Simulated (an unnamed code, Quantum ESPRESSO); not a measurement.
# black arsenene, 1 layer: the energy at a withheld member of a series

Method. Quantum ESPRESSO 7.5, PBE, GBRV ultrasoft. Cell and atoms are first relaxed; each strained cell is then held, the other axis too, and the atoms relax in it. A periodic run with 15 Å of vacuum in the starting cell gives the vacuum levels, and bands follow along a path. The series steps strain along the second axis. Energies count from the lowest.

```tsv
strain along the second axis	energy (eV)
-4 %	0.0638
-3 %	0.0351
-2 %	0.0153
-1 %	0.0038
0 %	0.0000
2 %	0.0133
3 %	0.0293
4 %	0.0508
```

One more run was made and is withheld. What is the energy at 1 %?

**Fit.** The rows at 0 % and 2 % give a slope of (0.0133 − (0.0000))/(2 − (0)) = 0.00665, so a straight line gives 0.0066 eV. A parabola through these and the row at -1 % gives 0.0032 eV.

What the calculation gave: 0.0033 eV. The line misses by +0.0033 and the parabola by −0.0001 eV. The parabola does better.

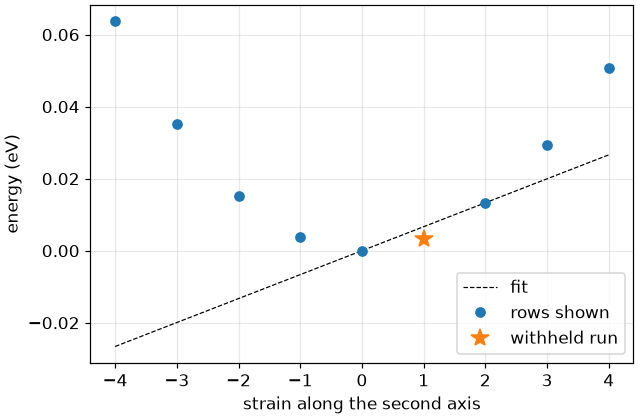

The rows shown, the fit and the withheld run.

**Limits.** Semilocal gaps are too small; the 1×1 cell can't ripple over many cells under compression as a free sheet would. No spin-orbit coupling.

Measured cost of this study's runs, whether or not they are used above (PBE, As, 4 atoms), all on 4 MPI ranks of Arm Neoverse V1, shared host:

| program | run | k-mesh | cutoff | runs | wall time |
| --- | --- | --- | --- | --- | --- |
| Quantum ESPRESSO's pw.x | relaxation of atoms | 8×8×1 | 50 Ry | 9 | 36 s to 2.3 min each |
| Quantum ESPRESSO's pw.x | SCF | 8×8×1 | 40 Ry | 9 | 24 to 27 s each |
| Quantum ESPRESSO's pp.x | post-processing | – | – | 9 | 0.9 to 0.98 s each |
| Quantum ESPRESSO's pw.x | bands at fixed density | – | 40 Ry | 9 | 37 to 40 s each |

Each time is that of one step. Some steps read the files of earlier runs, which need not all be listed here.

[Logs are printed without paths, hosts, clocks, repeated set-up lines and the standing remarks that a program may print on its own settings, such as how far it seeks lower states.]
